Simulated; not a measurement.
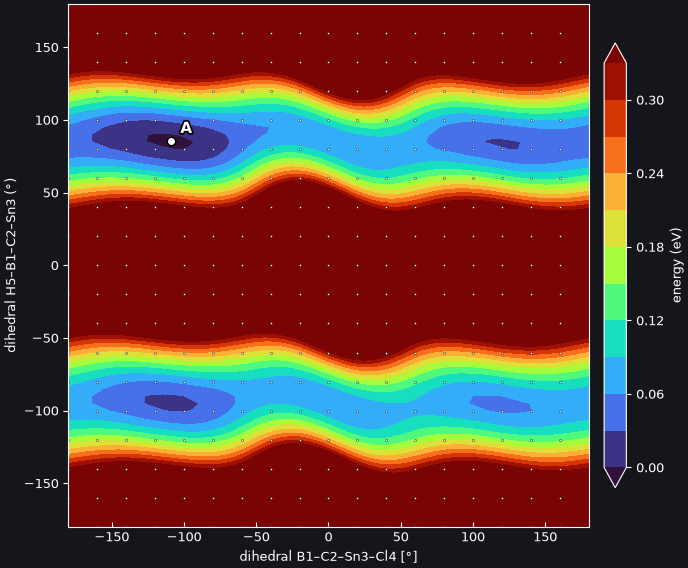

CH6BClSn, SMILES B[CH2][SnH2][Cl]. First axis: dihedral B1–C2–Sn3–Cl4. Second axis: dihedral H5–B1–C2–Sn3. Nothing is relaxed (all other coordinates rigid). The grid has 18 × 18 points. Points are written as (first, second). Energies are in eV, from the lowest grid point. The calculation used RKS PBE0-D4/def2-SVP.

The picture shows filled contours, dots at the grid points, one colour for all values above the top of the scale, the well A. Between grid points the surface is interpolated.

**Where is the minimum, and how stiff is the well along each coordinate? Take the well at A.**

The interpolated minimum is at dihedral B1–C2–Sn3–Cl4 ≈ −109°, dihedral H5–B1–C2–Sn3 ≈ 85°. The curvatures there are about 0.12 eV/rad² and 1.3 eV/rad², with a cross term of about 0.14 eV/rad². Round the minimum the valley is somewhat tilted: raising dihedral B1–C2–Sn3–Cl4 shifts the best value of dihedral H5–B1–C2–Sn3 downwards (coupling k₁₂/√(k₁₁k₂₂) about 0.3).

Cost: the run behind this (10 atoms in its input) needed 28 min (wall time) on one thread of Arm Neoverse V2. Launch command: `dft run input.yaml --threads 1 --pin off --max-ram 2560MiB --backend cpu --events-out ev --progress --plain --runs-dir out`. The host was shared with other jobs. The program was a development build.
